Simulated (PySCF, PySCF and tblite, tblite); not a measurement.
# C₆H₁₂O: conformers and averaged spectra, part 4 of 4

PySCF and tblite. Atoms count from 0. The steps go on from the part before.

## 19. Couplings, conformer 4: B3LYP/pcSseg-1+pcJ-1

Job settings and geometry (Å):

```
{"job": {"xc": "B3LYP", "basis": {"default": "pcSseg-1", "H": "pcJ-1"}, "nuclei": ["H", "F", "P", "Si", "B"], "kind": "j"}, "charge": 0, "multiplicity": 1}
O     -1.182097     1.086391    -1.343228
C     -1.091249     0.787822     0.034347
C     -0.559527    -0.634994     0.147236
C      0.879429    -0.741795    -0.347532
C      1.791605     0.244795     0.375529
C      1.265977     1.672303     0.258217
C     -0.171314     1.771393     0.758401
H     -1.446864     2.007649    -1.431778
H     -2.097249     0.828545     0.499925
H     -1.220018    -1.305604    -0.424701
H     -0.620448    -0.945023     1.204798
H      0.895068    -0.527765    -1.428958
H      1.247623    -1.772683    -0.221551
H      2.817968     0.181252    -0.021134
H      1.854657    -0.031654     1.444596
H      1.911916     2.372672     0.811797
H      1.295306     1.981374    -0.800406
H     -0.559531     2.798780     0.636466
H     -0.210665     1.557414     1.841123
```

Standard output:

```text
coarse grid: 15048 points
cycle   1  E = -310.8908282034  dE =  7.102e-01  |g| = 7.706e-01  |ddm| = 3.253e+00
cycle   2  E = -310.7458162246  dE =  1.450e-01  |g| = 1.160e+00  |ddm| = 1.746e+00
cycle   3  E = -311.0130193840  dE = -2.672e-01  |g| = 8.497e-02  |ddm| = 1.201e+00
cycle   4  E = -311.0140856362  dE = -1.066e-03  |g| = 4.292e-02  |ddm| = 1.014e-01
cycle   5  E = -311.0144809884  dE = -3.954e-04  |g| = 1.086e-02  |ddm| = 4.464e-02
cycle   6  E = -311.0145056364  dE = -2.465e-05  |g| = 2.003e-03  |ddm| = 1.137e-02
cycle   7  E = -311.0145064722  dE = -8.358e-07  |g| = 4.995e-04  |ddm| = 1.845e-03
final grid: 142920 points
cycle   8  E = -311.0834975537  dE = -6.419e-05  |g| = 6.702e-03  |ddm| = 3.320e-02
cycle   9  E = -311.0834870957  dE =  1.046e-05  |g| = 9.428e-03  |ddm| = 1.357e-02
cycle  10  E = -311.0835086379  dE = -2.154e-05  |g| = 5.848e-04  |ddm| = 8.174e-03
cycle  11  E = -311.0835086878  dE = -4.983e-08  |g| = 3.029e-04  |ddm| = 7.440e-04
cycle  12  E = -311.0835087029  dE = -1.515e-08  |g| = 8.263e-05  |ddm| = 2.722e-04
cycle  13  E = -311.0835087042  dE = -1.254e-09  |g| = 8.781e-06  |ddm| = 8.085e-05
cycle  14  E = -311.0835087042  dE = -1.353e-11  |g| = 3.754e-06  |ddm| = 9.882e-06
converged SCF energy = -311.0835087042

Indirect spin-spin couplings (Hz)
  i      j    bonds     total        FC       PSO       DSO        SD
  7 H    8 H    3      0.610     0.802     0.656    -0.848         -
  7 H    9 H    4     -0.279     0.086     2.179    -2.544         -
  7 H   10 H    4      2.854     3.216     2.082    -2.444         -
  7 H   11 H    5     -0.315    -0.076     1.185    -1.424         -
  7 H   12 H    5     -0.355    -0.045     1.721    -2.031         -
  7 H   13 H    6     -0.243    -0.021     1.069    -1.291         -
  7 H   14 H    6     -0.255     0.004     1.311    -1.570         -
  7 H   18 H    4     -1.083    -0.825     1.359    -1.617         -
  8 H    9 H    3      3.788     3.835     0.056    -0.103         -
  8 H   10 H    3      2.978     2.947    -0.254     0.286         -
  8 H   11 H    4     -0.925    -0.646     1.388    -1.667         -
  8 H   13 H    5      0.527     0.795     1.459    -1.726         -
  8 H   15 H    4      0.476     0.690     1.437    -1.651         -
  8 H   16 H    4     -0.931    -0.651     1.369    -1.648         -
  8 H   17 H    3      3.886     3.936     0.075    -0.126         -
  8 H   18 H    3      2.280     2.251    -0.228     0.257         -
  9 H   10 H    2    -14.784   -14.809     1.802    -1.776         -
  9 H   11 H    3      4.289     4.301    -0.073     0.060         -
  9 H   12 H    3      3.074     3.146     0.201    -0.273         -
  9 H   13 H    4      1.454     1.665     1.449    -1.660         -
  9 H   14 H    4     -0.587    -0.373     1.231    -1.445         -
  9 H   15 H    5      0.491     0.752     1.479    -1.740         -
  9 H   17 H    4      2.278     2.545     1.529    -1.796         -
 10 H   11 H    3     14.758    15.130     2.187    -2.559         -
 10 H   12 H    3      4.607     4.656     0.093    -0.142         -
 10 H   13 H    4     -0.590    -0.367     1.233    -1.455         -
 10 H   16 H    5     -0.266    -0.002     1.217    -1.481         -
 10 H   18 H    4      0.681     0.487    -1.287     1.482         -
 11 H   12 H    2    -14.702   -14.712     1.822    -1.812         -
 11 H   13 H    3      4.195     4.236     0.058    -0.100         -
 11 H   14 H    3     14.646    15.022     2.190    -2.567         -
 11 H   15 H    4     -0.600    -0.381     1.215    -1.433         -
 11 H   18 H    5     -0.272    -0.007     1.217    -1.483         -
 12 H   13 H    3      3.271     3.368     0.234    -0.331         -
 12 H   14 H    3      4.112     4.166     0.092    -0.146         -
 12 H   15 H    4      1.346     1.561     1.458    -1.673         -
 12 H   16 H    4     -0.594    -0.376     1.216    -1.435         -
 12 H   17 H    5      0.504     0.767     1.470    -1.732         -
 13 H   14 H    2    -14.667   -14.665     1.844    -1.846         -
 13 H   15 H    3      3.342     3.439     0.228    -0.325         -
 13 H   16 H    3      4.134     4.175     0.051    -0.092         -
 13 H   17 H    4      1.424     1.637     1.443    -1.657         -
 13 H   18 H    4     -0.567    -0.344     1.231    -1.454         -
 14 H   15 H    3      4.005     4.062     0.099    -0.156         -
 14 H   16 H    3     14.438    14.816     2.189    -2.567         -
 14 H   17 H    4     -0.600    -0.385     1.206    -1.420         -
 15 H   16 H    2    -14.500   -14.510     1.818    -1.807         -
 15 H   17 H    3      3.062     3.135     0.165    -0.238         -
 15 H   18 H    3      4.499     4.554     0.104    -0.159         -
 16 H   17 H    3      4.182     4.208    -0.017    -0.009         -
 16 H   18 H    3     15.003    15.382     2.179    -2.558         -
 17 H   18 H    2    -15.505   -15.562     1.719    -1.662         -
```

Run time: 53 s. Hardware: 1 thread of Arm Neoverse V2, shared host; peak memory 1.2 GiB.

In short: HOMO -7.32 eV, LUMO 0.79 eV; dipole 1.45 D.

## 20. The ensemble: properties at PBE0/pcSseg-1 in chloroform

Job settings and geometry (Å):

```
{"job": {"study": "conf", "smiles": "OC1CCCCC1", "search": {"seed": 424, "n_embed": 90, "ff_keep": 18, "window": 3.0, "nmax": 8, "temps": [220, 260, 298.15, 340, 380], "t_ref": 298.15, "order": 0.002, "geom": true}, "level": {"nmr": {"xc": "PBE0", "basis": "pcSseg-1", "solvent": "chloroform"}, "sp": {"xc": "PBE0", "basis": "def2-TZVP", "solvent": "chloroform"}, "j": {"xc": "B3LYP", "basis": {"default": "pcSseg-1", "H": "pcJ-1"}, "nuclei": ["H", "F", "P", "Si", "B"], "top": 4}}, "kind": "conf"}, "charge": 0, "multiplicity": 1}
O     -2.440424     0.686327     0.579316
C     -1.239451     0.359886    -0.075862
C     -0.092872     0.795938     0.820547
C      1.261427     0.433452     0.222137
C      1.351732    -1.056186    -0.094527
C      0.203743    -1.500286    -0.995488
C     -1.145860    -1.129900    -0.389964
H     -3.170845     0.396091     0.023044
H     -1.153728     0.919235    -1.034069
H     -0.224448     0.297293     1.797054
H     -0.173520     1.878485     1.006341
H      2.069892     0.731839     0.908399
H      1.418032     1.011396    -0.706930
H      1.313313    -1.629670     0.849237
H      2.320768    -1.292172    -0.563249
H      0.307762    -1.013237    -1.982216
H      0.252879    -2.585060    -1.181658
H     -1.304645    -1.680996     0.553901
H     -1.967837    -1.419631    -1.068727
```

Standard output:

```text
conformer  sym    E(xTB)   E(DFT)   G(298.15 K)  weight  dipole/D
    1     Cs      0.000    0.000    0.567   0.2363    2.070
    2     C1      1.116    0.020    0.000   0.6151    1.928
    3     Cs      0.784    1.116    1.758   0.0316    2.148
    4     C1      1.910    0.966    0.984   0.1169    1.778

mean shielding (ppm) by class
class atoms           220 K      260 K   298.15 K      340 K      380 K
  0 O  0             271.58    271.992    272.363     272.73    273.043
  1 C  1            113.446     113.59    113.716    113.839    113.943
  2 C  2,6          146.718    146.808    146.889    146.969    147.038
  3 C  3,5          158.321    158.468    158.598    158.726    158.833
  4 C  4            157.038    157.007     156.98    156.955    156.934
  5 H  7             30.643     30.646     30.647     30.647     30.647
  6 H  8              27.91     27.894      27.88     27.866     27.854
  7 H  9,17          30.248     30.227     30.209     30.192     30.177
  8 H  10,18         29.508     29.522     29.534     29.546     29.557
  9 H  11,16         29.623     29.622     29.621     29.621      29.62
 10 H  12,15          30.05     30.047     30.044     30.041     30.039
 11 H  13            30.211     30.193     30.178     30.163      30.15
 12 H  14            29.824     29.834     29.843     29.852      29.86
```

Wall time 7 min (1 thread of Arm Neoverse V2, shared host). This counts the runs that the step sums up.

The search (ETKDG and KDG, MMFF94s, GFN2-xTB) embedded 90 structures, kept 10 distinct ones after the force field and 4 after xTB; 4 were carried on (window 3.0 kcal/mol at the search's own energies). Energies: PBE0/def2-TZVP in chloroform with D3(BJ).

The conformers at 298 K:

```
no.  group  mirror pair  ΔE xTB  ΔE DFT    ΔG  weight (%)  μ (D)  H7–O0–C1–C2 (°)     A, B, C (GHz)
  1     Cs           no    0.00    0.00  0.57        23.6   2.07              -63  4.31, 2.23, 1.62
  2     C1          yes    1.12    0.02  0.00        61.5   1.93             -179  4.32, 2.25, 1.62
  3     Cs           no    0.78    1.12  1.76         3.2   2.15              -62  3.58, 2.64, 1.99
  4     C1          yes    1.91    0.97  0.98        11.7   1.78             -175  3.57, 2.69, 2.02
```

Energies in kcal/mol. ΔG holds xTB vibrations and rotation, symmetry numbers and mirror pairs.

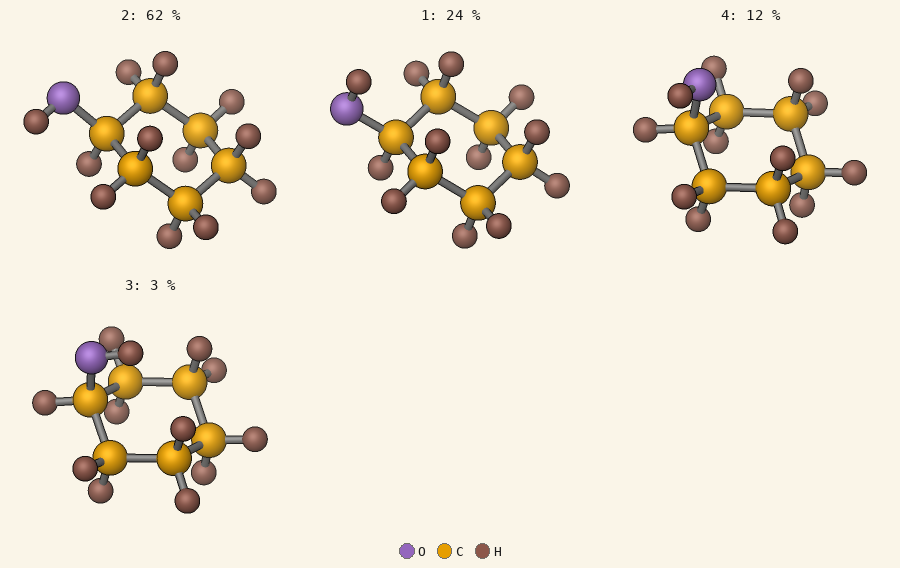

Conformers, most populated first.

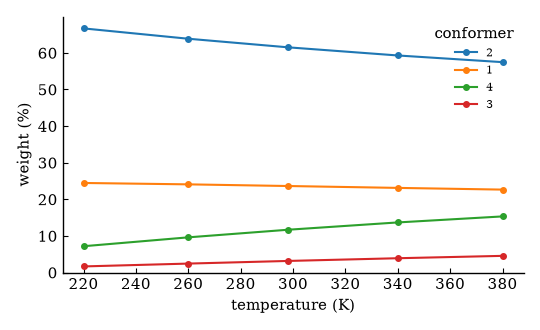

Weights against temperature.

How the weights hang on the way they are made:

```
                                  scheme    2   1    4   3  mean μ (D)
                         DFT free energy   62  24   12   3        1.95
            DFT energy, symmetry counted   56  29   11   4        1.96
                        DFT energy alone   42  43    8   7        1.99
            xTB energy, symmetry counted   18  61    5  16        2.04
                         xTB free energy   23  57    6  13        2.03
                   lowest conformer only  100   0    0   0        1.93
                           equal weights   25  25   25  25        1.98
conformers found from three starts alone    0   0  100   0        1.78
```

Shifts against references run at the same level (13C TMS 185.2, 1H TMS 31.25, 17O H2O 341.0 ppm of shielding), by class of atoms, at 298 K:

```
   atoms                        environment  no. 2  no. 1  no. 4  average
      C1                 sp3 CH bonded to O   72.1   72.1   67.8     71.4
  C2, C6                  sp3 CH2 in a ring   38.2   40.2   35.7     38.3
      C4                  sp3 CH2 in a ring   28.0   28.2   29.2     28.2
  C3, C5                  sp3 CH2 in a ring   27.0   27.9   22.6     26.6
      H8  hydrogen on an sp3 CH bonded to O   3.36   3.10   3.90     3.37
H10, H18   hydrogen on an sp3 CH2 in a ring   1.74   1.89   1.31     1.71
H11, H16   hydrogen on an sp3 CH2 in a ring   1.61   1.63   1.75     1.63
     H14   hydrogen on an sp3 CH2 in a ring   1.45   1.46   1.12     1.40
H12, H15   hydrogen on an sp3 CH2 in a ring   1.18   1.22   1.24     1.20
     H13   hydrogen on an sp3 CH2 in a ring   1.00   0.96   1.55     1.07
 H9, H17   hydrogen on an sp3 CH2 in a ring   1.00   0.77   1.60     1.04
      H7      hydrogen on an alcohol oxygen   0.81   0.06   0.34     0.60
      O0                     alcohol oxygen   69.2   74.2   58.9     68.6
```

Couplings (Hz, B3LYP/pcSseg-1+pcJ-1; one pair named for each class), from conformers that hold 100 % of the weight:

```
   pair  bonds  no. 2  no. 1  no. 4  average
H11–H12      2  -15.1  -15.2  -14.6    -15.1
H13–H14      2  -14.8  -14.9  -14.7    -14.8
 H9–H10      2  -14.0  -13.8  -15.1    -14.1
 H9–H12      3   14.8   14.2    3.1     12.9
H12–H13      3   14.2   14.2    3.3     12.6
  H8–H9      3   11.2   11.4    3.8     10.1
H10–H11      3    3.6    3.6   14.9      5.3
  H7–H8      3    1.1   16.8    0.6      5.3
H11–H14      3    3.1    3.1   14.5      4.8
 H8–H10      3    4.8    4.6    2.6      4.5
 H9–H11      3    4.3    4.3    4.2      4.3
H10–H18      4    2.1    2.0    0.7      1.9
H11–H16      4    1.9    2.0    0.0      1.6
H10–H14      4    1.2    1.3    0.0      1.1
 H8–H11      4   -0.7   -0.7   -0.9     -0.7
H10–H13      4   -0.6   -0.6   -0.6     -0.6
H11–H15      4   -0.5   -0.5   -0.6     -0.5
 H9–H14      4   -0.5   -0.5   -0.6     -0.5
```

Effective distances for nuclear Overhauser effects, ⟨r⁻⁶⟩^(−1/6) over all pairs of two classes (Å): H13···H14 1.77; H9···H10 1.98; H11···H12 1.98; H7···H8 2.42; H8···H10 2.46; H11···H13 2.48; H12···H14 2.48; H11···H14 2.56.

## 21. Summary of results

What follows sums up all 4 parts.

| quantity | value |
| --- | --- |
| conformers | 4; the first in weight is no. 2 (C1), 62 % at 298 K |
| root-mean-square dipole | 1.95 D |
| averaged 13C shifts (PBE0/pcSseg-1 in chloroform) | 71.4, 38.3, 28.2, 26.6 ppm |
| averaged 1H shifts (PBE0/pcSseg-1 in chloroform) | 3.37, 1.71, 1.63, 1.40, 1.20, 1.07, 1.04, 0.60 ppm |

At 298 K conformer 2 holds 62 % of the ensemble (67 % at 220 K, 57 % at 380 K). Among conformers over 5 %, H9, H17 differ by 0.82 ppm, while the average moves by 0.07 ppm from 220 to 380 K. Among vicinal couplings, H7–H8 differs most between the conformers listed (1.1 for no. 2, 16.8 for no. 1, 0.6 for no. 4; average 5.3 Hz). Protons on O, N, S or Se exchange and bind to solvent, so their values hold for the lone molecule only.
